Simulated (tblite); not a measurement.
C4H7FO3Si: geometry relaxation (part 1 of 3)

The run: geometry relaxation of C4H7FO3Si. Method and program: GFN2-xTB geometry optimisation, gas phase (tblite 0.8.0).

It belongs to a series of runs on one base structure; here: H on C replaced by COOH.

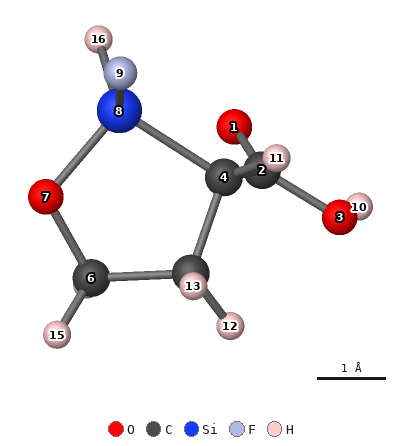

The starting structure (ball-and-stick view, seen at a tilt; atoms are numbered from 1 in the order of the input).

## Input
```
{"job": {"kind": "relax", "xc": "GFN2-xTB", "basis": "xTB"}, "charge": 0, "multiplicity": 1}
O      2.433800    -0.084000     0.093500
C      1.437600    -0.583000     0.594300
O      1.520200    -1.844400     1.103000
C      0.081800     0.020100     0.786500
C     -0.970800    -0.712100    -0.070600
C     -1.010300     0.000700    -1.448000
O     -0.935700     1.428600    -1.253300
Si    -0.083300     1.777600     0.166400
F     -1.063700     2.570800     1.146600
H      2.434300    -2.120500     0.945700
H     -0.175300    -0.046600     1.856900
H     -0.782000    -1.785000    -0.196600
H     -1.960800    -0.605900     0.406600
H     -0.156000    -0.309000    -2.076100
H     -1.933400    -0.226400    -1.979800
H      1.156000     2.528000    -0.086400
```

The first line tells a small driver script what to run in tblite; the rest is the geometry in Å.

Machine: 1 CPU thread, shared host.

Command:
```bash
OMP_NUM_THREADS=1 python <driver script> task.json out
```

## The program's output
```
step      E/eV     max force
  0    -841.15627    2.076
  1    -841.26689    1.683
  2    -841.30047    0.898
  3    -841.31886    0.396
  4    -841.33164    0.317
  5    -841.34092    0.267
  6    -841.34855    0.233
  7    -841.35456    0.216
  8    -841.35878    0.180
  9    -841.36136    0.117
 10    -841.36313    0.098
 11    -841.36483    0.098
 12    -841.36654    0.135
 13    -841.36794    0.117
 14    -841.36886    0.072
 15    -841.36948    0.058
 16    -841.37005    0.059
 17    -841.37066    0.067
 18    -841.37119    0.061
 19    -841.37158    0.045
 20    -841.37189    0.050
 21    -841.37224    0.060
 22    -841.37276    0.070
 23    -841.37349    0.083
 24    -841.37431    0.091
 25    -841.37501    0.063
 26    -841.37557    0.060
 27    -841.37615    0.070
 28    -841.37681    0.076
 29    -841.37740    0.061
 30    -841.37784    0.045
 31    -841.37822    0.049
 32    -841.37874    0.096
 33    -841.37960    0.136
 34    -841.38075    0.130
 35    -841.38180    0.082
 36    -841.38275    0.099
 37    -841.38361    0.259
 38    -841.38466    0.182
 39    -841.38610    0.112
 40    -841.38796    0.078
 41    -841.38913    0.106
 42    -841.39068    0.222
 43    -841.39210    0.173
 44    -841.39384    0.078
 45    -841.39480    0.107
 46    -841.39562    0.208
 47    -841.39680    0.083
 48    -841.39816    0.098
 49    -841.39923    0.082
 50    -841.39986    0.077
 51    -841.40101    0.064
 52    -841.40177    0.062
 53    -841.40245    0.089
 54    -841.40312    0.119
 55    -841.40410    0.097
 56    -841.40540    0.081
 57    -841.40644    0.075
 58    -841.40717    0.079
 59    -841.40800    0.081
 60    -841.40881    0.074
 61    -841.40962    0.067
 62    -841.41023    0.063
 63    -841.41064    0.054
 64    -841.41092    0.141
 65    -841.41141    0.067
 66    -841.41243    0.072
 67    -841.41364    0.134
 68    -841.41550    0.160
 69    -841.41731    0.164
 70    -841.42174    0.163
 71    -841.42575    0.233
 72    -841.42727    0.305
 73    -841.42174    0.886
 74    -841.43183    0.139
 75    -841.43344    0.101
 76    -841.43233    0.753
 77    -841.43839    0.107
 78    -841.44002    0.126
 79    -841.44269    0.236
 80    -841.44342    0.137
 81    -841.44430    0.083
 82    -841.44550    0.093
 83    -841.44739    0.160
 84    -841.44872    0.208
 85    -841.45008    0.175
 86    -841.45146    0.190
 87    -841.45254    0.083
 88    -841.45383    0.188
 89    -841.45566    0.205
 90    -841.45843    0.149
 91    -841.46021    0.157
 92    -841.46263    0.175
 93    -841.46405    0.330
 94    -841.46555    0.136
 95    -841.46713    0.112
 96    -841.46864    0.163
 97    -841.47002    0.175
 98    -841.47191    0.209
 99    -841.47377    0.127
100    -841.47505    0.083
101    -841.47555    0.104
102    -841.47571    0.101
103    -841.47619    0.041
104    -841.47656    0.095
105    -841.47690    0.083
106    -841.47715    0.058
107    -841.47748    0.038
108    -841.47789    0.040
109    -841.47827    0.043
110    -841.47860    0.042
111    -841.47898    0.053
112    -841.47953    0.049
113    -841.48025    0.093
114    -841.48105    0.083
115    -841.48198    0.063
116    -841.48304    0.066
117    -841.48357    0.044
118    -841.48412    0.043
119    -841.48441    0.073
120    -841.48456    0.032
121    -841.48472    0.027
122    -841.48495    0.026
123    -841.48506    0.029
124    -841.48514    0.029
125    -841.48520    0.026
126    -841.48525    0.024
127    -841.48530    0.018
128    -841.48534    0.013
129    -841.48537    0.013
130    -841.48540    0.011
131    -841.48541    0.011
132    -841.48543    0.010
133    -841.48544    0.009
```

## Trajectory as extended XYZ (Å, eV, eV/Å), 30 of the 134 frames kept, from step=0 to step=133
```
16
Properties=species:S:1:pos:R:3:forces:R:3 step=0 energy=-841.15627
O     2.4338   -0.0840    0.0935   -1.5290  -0.2600   0.4530
C     1.4376   -0.5830    0.5943    1.1730  -0.2520   0.0590
O     1.5202   -1.8444    1.1030   -0.0380   0.8200  -0.3940
C     0.0818    0.0201    0.7865   -0.0660  -0.4550   0.2490
C    -0.9708   -0.7121   -0.0706   -0.3740   0.0570  -0.3240
C    -1.0103    0.0007   -1.4480    0.2680   0.2920   0.3140
O    -0.9357    1.4286   -1.2533    0.7930  -0.7440   1.4270
Si   -0.0833    1.7776    0.1664    0.1150   0.5890  -1.9870
F    -1.0637    2.5708    1.1466   -0.1610   0.2500   0.1940
H     2.4343   -2.1205    0.9457    0.0610  -0.3360   0.1050
H    -0.1753   -0.0466    1.8569    0.1430  -0.2820  -0.3240
H    -0.7820   -1.7850   -0.1966    0.1110   0.2490   0.0560
H    -1.9608   -0.6059    0.4066    0.3640   0.0450  -0.1740
H    -0.1560   -0.3090   -2.0761   -0.2060   0.1180   0.2420
H    -1.9334   -0.2264   -1.9798   -0.0540   0.1180  -0.0170
H     1.1560    2.5280   -0.0864   -0.6020  -0.2090   0.1210
16
Properties=species:S:1:pos:R:3:forces:R:3 step=5 energy=-841.34092
O     2.3844   -0.0556    0.0890    0.0720   0.2190  -0.1270
C     1.4388   -0.5852    0.6070   -0.1420  -0.2200   0.0530
O     1.5281   -1.8356    1.0958    0.0110   0.1960  -0.0540
C     0.0778    0.0147    0.7816    0.0180  -0.1570   0.1490
C    -0.9720   -0.7126   -0.0778   -0.0560  -0.0490   0.0340
C    -1.0060   -0.0045   -1.4309    0.0540   0.0430  -0.0210
O    -0.9118    1.3893   -1.2109    0.0230   0.1370   0.0510
Si   -0.0775    1.7914    0.1251    0.0770  -0.1250  -0.1080
F    -1.0523    2.5803    1.1320   -0.0400   0.1660   0.0130
H     2.4343   -2.1545    0.9574   -0.0320  -0.1140   0.0400
H    -0.1704   -0.0757    1.8401   -0.0530  -0.1280   0.0130
H    -0.7706   -1.7742   -0.1961    0.0800  -0.0830   0.0230
H    -1.9474   -0.5980    0.3967   -0.0120   0.0120   0.0030
H    -0.1626   -0.3025   -2.0583    0.0850  -0.0830  -0.0030
H    -1.9298   -0.2033   -1.9743   -0.0810   0.0430  -0.0040
H     1.1295    2.5351   -0.0879   -0.0030   0.1450  -0.0620
16
Properties=species:S:1:pos:R:3:forces:R:3 step=9 energy=-841.36136
O     2.3573   -0.0186    0.0731    0.0040  -0.0940  -0.0250
C     1.4354   -0.5856    0.6011    0.0430   0.1070  -0.0210
O     1.5366   -1.8257    1.0934   -0.0020  -0.0350   0.0070
C     0.0721   -0.0022    0.7928   -0.0510   0.0530   0.0140
C    -0.9738   -0.7221   -0.0767   -0.0040   0.0110  -0.0330
C    -1.0013   -0.0041   -1.4293    0.0000   0.0080   0.0020
O    -0.9051    1.3899   -1.2031    0.0760  -0.0380   0.0040
Si   -0.0627    1.7816    0.1283    0.0010   0.0560   0.0850
F    -1.0409    2.6059    1.1138    0.0490   0.0410  -0.0350
H     2.4283   -2.1868    0.9684    0.0200   0.0480  -0.0340
H    -0.1812   -0.1142    1.8457   -0.0400  -0.0670   0.0700
H    -0.7552   -1.7835   -0.1923   -0.0590   0.0100   0.0050
H    -1.9488   -0.5954    0.3945   -0.0220  -0.0920  -0.0060
H    -0.1530   -0.3131   -2.0500   -0.0410  -0.0050  -0.0040
H    -1.9344   -0.1837   -1.9694    0.0560  -0.0230  -0.0030
H     1.1189    2.5666   -0.1017   -0.0300   0.0200  -0.0250
16
Properties=species:S:1:pos:R:3:forces:R:3 step=14 energy=-841.36886
O     2.3507   -0.0230    0.0558   -0.0590   0.0070  -0.0100
C     1.4327   -0.5783    0.6012   -0.0280  -0.0630  -0.0060
O     1.5387   -1.8205    1.0931   -0.0030  -0.0040   0.0380
C     0.0639   -0.0020    0.8074    0.0150  -0.0440  -0.0010
C    -0.9755   -0.7234   -0.0753   -0.0020  -0.0160   0.0230
C    -0.9958   -0.0040   -1.4254    0.0200   0.0010  -0.0010
O    -0.8804    1.3863   -1.1989    0.0060   0.0140  -0.0130
Si   -0.0566    1.7848    0.1427   -0.0140  -0.0010  -0.0140
F    -1.0302    2.6361    1.1051   -0.0090   0.0400   0.0220
H     2.4298   -2.1817    0.9608   -0.0030   0.0590  -0.0410
H    -0.1946   -0.1458    1.8579    0.0110   0.0200  -0.0130
H    -0.7621   -1.7850   -0.1915    0.0420  -0.0120  -0.0120
H    -1.9560   -0.6182    0.3905   -0.0130   0.0210   0.0030
H    -0.1555   -0.3207   -2.0505    0.0390  -0.0260  -0.0010
H    -1.9257   -0.1807   -1.9703   -0.0110   0.0200   0.0150
H     1.1090    2.5851   -0.1139    0.0090  -0.0150   0.0120
16
Properties=species:S:1:pos:R:3:forces:R:3 step=18 energy=-841.37119
O     2.3352   -0.0267    0.0462   -0.0110  -0.0280  -0.0340
C     1.4240   -0.5844    0.6010   -0.0160   0.0490   0.0040
O     1.5396   -1.8210    1.1013    0.0250   0.0130  -0.0090
C     0.0600   -0.0058    0.8111   -0.0530   0.0290   0.0080
C    -0.9766   -0.7264   -0.0730   -0.0090   0.0020  -0.0370
C    -0.9901   -0.0054   -1.4239   -0.0060   0.0030  -0.0100
O    -0.8696    1.3851   -1.2002   -0.0030  -0.0090   0.0060
Si   -0.0579    1.7859    0.1475    0.0070  -0.0100   0.0130
F    -1.0263    2.6531    1.1050    0.0200  -0.0280  -0.0230
H     2.4325   -2.1675    0.9484    0.0240  -0.0160  -0.0040
H    -0.1967   -0.1517    1.8602   -0.0130   0.0190   0.0340
H    -0.7565   -1.7868   -0.1938    0.0070   0.0030   0.0080
H    -1.9597   -0.6226    0.3890    0.0140   0.0020  -0.0100
H    -0.1501   -0.3279   -2.0490   -0.0040  -0.0050   0.0270
H    -1.9227   -0.1752   -1.9669    0.0100   0.0010  -0.0010
H     1.1071    2.5863   -0.1143    0.0090  -0.0250   0.0270
16
Properties=species:S:1:pos:R:3:forces:R:3 step=23 energy=-841.37349
O     2.3101   -0.0331    0.0167   -0.0450   0.0510  -0.0300
C     1.4114   -0.5808    0.6020    0.0610  -0.0330  -0.0450
O     1.5490   -1.8130    1.1082   -0.0080  -0.0100   0.0390
C     0.0471   -0.0049    0.8224    0.0650  -0.0360  -0.0030
C    -0.9784   -0.7281   -0.0740    0.0010   0.0010   0.0450
C    -0.9857   -0.0066   -1.4233    0.0090   0.0050   0.0110
O    -0.8599    1.3825   -1.1996   -0.0040   0.0110  -0.0060
Si   -0.0552    1.7813    0.1522    0.0030   0.0300  -0.0140
F    -1.0187    2.6618    1.0991   -0.0300  -0.0010   0.0140
H     2.4407   -2.1561    0.9337   -0.0340   0.0230   0.0050
H    -0.2083   -0.1496    1.8725   -0.0280  -0.0040  -0.0090
H    -0.7488   -1.7866   -0.1932   -0.0170  -0.0030   0.0070
H    -1.9629   -0.6279    0.3815   -0.0450  -0.0160   0.0140
H    -0.1436   -0.3367   -2.0395    0.0090   0.0110  -0.0280
H    -1.9177   -0.1696   -1.9687    0.0150  -0.0200  -0.0130
H     1.1133    2.5763   -0.1014    0.0470  -0.0110   0.0150
16
Properties=species:S:1:pos:R:3:forces:R:3 step=28 energy=-841.37681
O     2.2635   -0.0326   -0.0419    0.0180  -0.0430  -0.0210
C     1.3989   -0.5795    0.5938   -0.0690   0.0230   0.0210
O     1.5647   -1.7960    1.1272    0.0130   0.0600  -0.0180
C     0.0378   -0.0065    0.8361   -0.0480   0.0260  -0.0140
C    -0.9832   -0.7291   -0.0673   -0.0050   0.0010  -0.0200
C    -0.9761   -0.0082   -1.4191    0.0040  -0.0070  -0.0020
O    -0.8471    1.3815   -1.1986    0.0090   0.0030   0.0150
Si   -0.0490    1.7809    0.1573    0.0030  -0.0250   0.0110
F    -1.0176    2.6690    1.0932   -0.0100  -0.0020  -0.0070
H     2.4478   -2.1373    0.9157    0.0210  -0.0190   0.0250
H    -0.2305   -0.1473    1.8841    0.0490  -0.0360  -0.0370
H    -0.7463   -1.7863   -0.1879   -0.0280  -0.0050   0.0100
H    -1.9766   -0.6399    0.3758    0.0380   0.0190   0.0080
H    -0.1324   -0.3431   -2.0318    0.0150   0.0190   0.0150
H    -1.9024   -0.1705   -1.9745   -0.0030  -0.0070   0.0060
H     1.1408    2.5538   -0.0734   -0.0060  -0.0080   0.0090
16
Properties=species:S:1:pos:R:3:forces:R:3 step=32 energy=-841.37874
O     2.2311   -0.0394   -0.0854   -0.0150  -0.0090  -0.0230
C     1.3847   -0.5740    0.5857    0.0820  -0.0150  -0.0470
O     1.5767   -1.7758    1.1405   -0.0160  -0.0330   0.0350
C     0.0262   -0.0059    0.8403    0.0570  -0.0310   0.0080
C    -0.9875   -0.7303   -0.0671    0.0100   0.0050   0.0060
C    -0.9686   -0.0092   -1.4174   -0.0070   0.0080  -0.0070
O    -0.8371    1.3807   -1.1955   -0.0200  -0.0040  -0.0160
Si   -0.0454    1.7794    0.1636   -0.0250   0.0090  -0.0020
F    -1.0196    2.6744    1.0871    0.0000   0.0040  -0.0060
H     2.4532   -2.1261    0.9112   -0.0220   0.0480   0.0260
H    -0.2344   -0.1577    1.8858    0.0070  -0.0270   0.0390
H    -0.7516   -1.7884   -0.1818   -0.0140  -0.0010  -0.0090
H    -1.9801   -0.6420    0.3753   -0.0160   0.0380  -0.0110
H    -0.1203   -0.3426   -2.0240    0.0090   0.0000   0.0140
H    -1.8921   -0.1722   -1.9766   -0.0020   0.0140  -0.0170
H     1.1571    2.5379   -0.0531   -0.0280  -0.0060   0.0110
16
Properties=species:S:1:pos:R:3:forces:R:3 step=37 energy=-841.38361
O     2.1761   -0.0765   -0.1916    0.1610   0.0420  -0.1600
C     1.3755   -0.5740    0.5542   -0.2050  -0.0670   0.1440
O     1.5978   -1.7331    1.1799    0.0370  -0.0260   0.0240
C     0.0245   -0.0140    0.8465   -0.0720   0.0240   0.0100
C    -0.9946   -0.7268   -0.0659   -0.0270   0.0160   0.0220
C    -0.9552   -0.0086   -1.4170    0.0090  -0.0010   0.0210
O    -0.8325    1.3816   -1.1932   -0.0200   0.0190   0.0370
Si   -0.0553    1.7738    0.1753    0.0070  -0.0390   0.0140
F    -1.0334    2.6837    1.0753   -0.0270   0.0220   0.0230
H     2.4640   -2.0834    0.9290    0.1400  -0.0920   0.0200
H    -0.2187   -0.1979    1.8937    0.0060   0.0350  -0.0540
H    -0.7819   -1.7916   -0.1739   -0.0010   0.0350  -0.0140
H    -1.9875   -0.6138    0.3715   -0.0120   0.0190  -0.0170
H    -0.0897   -0.3358   -2.0012   -0.0150  -0.0290  -0.0250
H    -1.8693   -0.1731   -1.9914    0.0280  -0.0030  -0.0290
H     1.1728    2.4984   -0.0026   -0.0090   0.0450  -0.0170
16
Properties=species:S:1:pos:R:3:forces:R:3 step=41 energy=-841.38913
O     2.1563   -0.1071   -0.2425   -0.0900  -0.0390   0.0390
C     1.3718   -0.5820    0.5407    0.0750  -0.0390  -0.0490
O     1.6217   -1.7196    1.1991    0.0340  -0.0030   0.0290
C     0.0226   -0.0184    0.8459    0.0460  -0.0340  -0.0130
C    -1.0040   -0.7202   -0.0645    0.0060   0.0040  -0.0270
C    -0.9490   -0.0060   -1.4151   -0.0250   0.0120  -0.0390
O    -0.8415    1.3847   -1.1853    0.0310  -0.0080  -0.0050
Si   -0.0636    1.7714    0.1834    0.0210   0.0300   0.0300
F    -1.0456    2.6885    1.0736    0.0040  -0.0160   0.0120
H     2.4895   -2.0785    0.9532    0.0060   0.0210   0.0040
H    -0.2067   -0.2125    1.8920   -0.0390   0.0390   0.0130
H    -0.7998   -1.7855   -0.1747   -0.0350  -0.0070   0.0170
H    -1.9971   -0.5875    0.3670    0.0020  -0.0220  -0.0060
H    -0.0811   -0.3368   -1.9948    0.0250   0.0350   0.0330
H    -1.8508   -0.1730   -2.0055   -0.0480  -0.0120  -0.0180
H     1.1695    2.4916    0.0159   -0.0120   0.0380  -0.0190
16
Properties=species:S:1:pos:R:3:forces:R:3 step=46 energy=-841.39562
O     2.0613   -0.1916   -0.3685    0.1270   0.0370  -0.1610
C     1.3548   -0.6086    0.5118   -0.1480   0.0280   0.1280
O     1.6868   -1.6694    1.2528   -0.0100  -0.0270   0.0640
C     0.0168   -0.0365    0.8510   -0.0670   0.0380   0.0330
C    -1.0216   -0.7126   -0.0688   -0.0050  -0.0270   0.0500
C    -0.9359   -0.0004   -1.4183    0.0280   0.0000   0.0500
O    -0.8252    1.3886   -1.1753   -0.0330   0.0250  -0.0050
Si   -0.0675    1.7665    0.2077    0.0260  -0.0610  -0.0700
F    -1.0586    2.6994    1.0719    0.0370  -0.0690   0.0080
H     2.5433   -2.0290    0.9727    0.0260   0.0070   0.0060
H    -0.2114   -0.2259    1.8996    0.0000  -0.0310  -0.0520
H    -0.8441   -1.7829   -0.1682   -0.0070  -0.0380  -0.0370
H    -2.0166   -0.5612    0.3520    0.0030   0.0210   0.0150
H    -0.0450   -0.3285   -1.9616   -0.0040   0.0110  -0.0410
H    -1.8222   -0.1722   -2.0344    0.0360   0.0510   0.0280
H     1.1774    2.4733    0.0644   -0.0110   0.0350  -0.0170
16
Properties=species:S:1:pos:R:3:forces:R:3 step=50 energy=-841.39986
O     2.0286   -0.2412   -0.4195   -0.0060   0.0070   0.0310
C     1.3498   -0.6177    0.5040   -0.0160  -0.0580  -0.0480
O     1.7144   -1.6440    1.2817    0.0030   0.0540   0.0260
C     0.0143   -0.0446    0.8484    0.0230  -0.0070   0.0060
C    -1.0304   -0.7130   -0.0691    0.0080   0.0310  -0.0200
C    -0.9291    0.0038   -1.4154   -0.0080  -0.0110  -0.0350
O    -0.8291    1.3941   -1.1739   -0.0020  -0.0240   0.0290
Si   -0.0653    1.7583    0.2065    0.0170   0.0180   0.0060
F    -1.0587    2.6821    1.0757    0.0090  -0.0340   0.0460
H     2.5692   -2.0051    0.9942   -0.0260   0.0290   0.0160
H    -0.2097   -0.2380    1.8945   -0.0120  -0.0180   0.0310
H    -0.8737   -1.7885   -0.1716    0.0070   0.0500  -0.0170
H    -2.0228   -0.5393    0.3508    0.0150  -0.0120  -0.0010
H    -0.0315   -0.3147   -1.9525    0.0020  -0.0310  -0.0190
H    -1.8058   -0.1630   -2.0419   -0.0360  -0.0040  -0.0200
H     1.1722    2.4795    0.0768    0.0200   0.0090  -0.0310
16
Properties=species:S:1:pos:R:3:forces:R:3 step=55 energy=-841.40410
O     2.0008   -0.3123   -0.4648   -0.0390  -0.0130  -0.0090
C     1.3437   -0.6428    0.4922    0.0420   0.0860   0.0160
O     1.7480   -1.6028    1.3295   -0.0010  -0.0200   0.0120
C     0.0172   -0.0581    0.8410   -0.0090   0.0280  -0.0110
C    -1.0401   -0.7029   -0.0795   -0.0050  -0.0310   0.0250
C    -0.9293    0.0097   -1.4248   -0.0160   0.0320   0.0230
O    -0.8348    1.3977   -1.1667    0.0490   0.0490  -0.0340
Si   -0.0571    1.7520    0.2091   -0.0160  -0.0020   0.0120
F    -1.0555    2.6397    1.1107    0.0280  -0.0080   0.0320
H     2.5991   -1.9642    1.0340    0.0190  -0.0130   0.0450
H    -0.2076   -0.2513    1.8898    0.0080  -0.0070  -0.0550
H    -0.9082   -1.7783   -0.1857    0.0450  -0.0610  -0.0080
H    -2.0253   -0.5134    0.3482   -0.0320   0.0130  -0.0250
H    -0.0241   -0.3069   -1.9527   -0.0430  -0.0090  -0.0060
H    -1.8016   -0.1555   -2.0593   -0.0060   0.0070   0.0020
H     1.1673    2.4982    0.0676   -0.0250  -0.0520  -0.0170
16
Properties=species:S:1:pos:R:3:forces:R:3 step=60 energy=-841.40881
O     1.9794   -0.3565   -0.4914    0.0110  -0.0210   0.0310
C     1.3437   -0.6474    0.4924    0.0080  -0.0300  -0.0200
O     1.7682   -1.5682    1.3672    0.0030   0.0580  -0.0460
C     0.0166   -0.0622    0.8329   -0.0210  -0.0500  -0.0110
C    -1.0455   -0.7011   -0.0882   -0.0040   0.0140  -0.0330
C    -0.9370    0.0199   -1.4306    0.0140  -0.0280  -0.0090
O    -0.8211    1.4081   -1.1729   -0.0240  -0.0350  -0.0080
Si   -0.0525    1.7475    0.2112   -0.0270  -0.0200  -0.0090
F    -1.0365    2.5986    1.1617   -0.0030   0.0380   0.0050
H     2.6198   -1.9350    1.0795    0.0060   0.0010   0.0390
H    -0.2123   -0.2609    1.8778    0.0000   0.0150   0.0190
H    -0.9106   -1.7786   -0.2021   -0.0110   0.0540   0.0100
H    -2.0317   -0.5037    0.3370    0.0250  -0.0520   0.0010
H    -0.0393   -0.3094   -1.9615    0.0010   0.0150  -0.0270
H    -1.8104   -0.1407   -2.0665   -0.0080   0.0510   0.0460
H     1.1618    2.4986    0.0421    0.0300  -0.0100   0.0120
```

Run time: the GFN2-xTB geometry optimisation behind this (16 atoms in its input) took 0.98 s on one thread of Arm Neoverse V1, with a peak memory of 0.18 GiB. The machine was shared with other jobs, which can slow a run.
